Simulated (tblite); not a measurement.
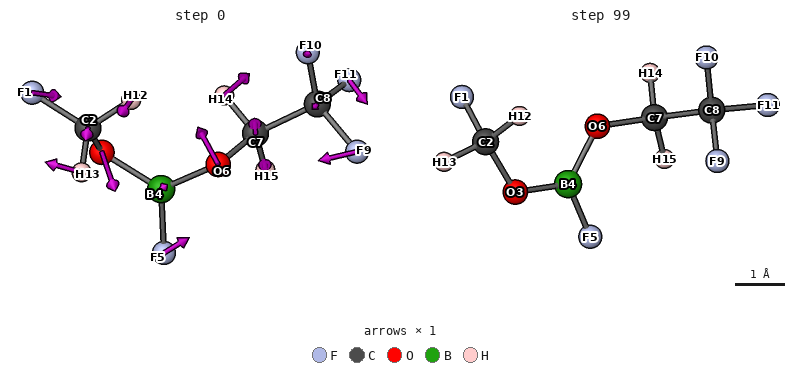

The structure of C₃H₄BF₅O₂ before (left) and after (right) a relaxation, at one scale. The purple arrows give the displacements, at their true length.

A ball-and-stick model, seen at a tilt.

Computed with tblite, GFN2-xTB geometry optimisation, gas phase. 

Summarise the run.

Answer. The atom that moves furthest after the best rigid fit is O3 (1.28 Å). Largest moves by element: O 1.28 Å, H 0.96 Å, F 0.86 Å, C 0.62 Å, B 0.22 Å. Near-neighbour distances that change, for instance: B4–F5 1.474 → 1.331 Å, B4–O6 1.469 → 1.349 Å, O3–B4 1.437 → 1.346 Å, C8–F11 1.402 → 1.339 Å. Among the angles between lasting bonds that change: B4–O6–C7 104.9° → 123.7°, C2–O3–B4 109.7° → 123.4°, F1–C2–H12 113.6° → 106.6°. Among other motions, groups turn about C2–O3 by about 115°, B4–O6 by about 90°, O6–C7 by about 75°. The energy falls by 214.2 kJ/mol in 99 geometry steps. Cost: 1.1 s on 2 threads of Intel(R) Xeon(R) Platinum 8259CL CPU @ 2.50GHz, with other jobs on the host.
